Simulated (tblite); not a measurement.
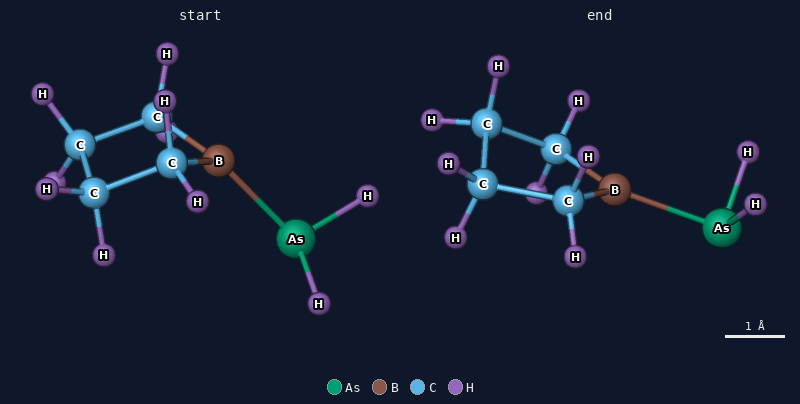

The structure of C₄H₁₀AsB before (left) and after (right) a relaxation, at one scale.

A ball-and-stick model, seen from a free direction.

Level of theory: GFN2-xTB geometry optimisation, gas phase (tblite). 

### Summarise the run.

The energy falls by 33.3 kcal/mol in 114 geometry steps. The largest move after the best rigid fit is that of an H atom, 1.89 Å. Largest moves by element: H 1.89 Å, C 0.67 Å, B 0.52 Å, As 0.52 Å. Near-neighbour distances that change, for instance: As–H 1.571 → 1.502 Å, C–C 1.495 → 1.538 Å, As–H 1.543 → 1.502 Å, As–B 2.034 → 2.000 Å. Bond angles that change, for instance: H–As–H 113.5° → 90.4°, B–As–H 114.0° → 94.5°, B–As–H 110.9° → 94.2°. Among other motions, torsion angles change about B–C by about 60°, C–C by about 45°. Cost: 0.67 s on 1 thread of Arm Neoverse V1, with other jobs on the host.
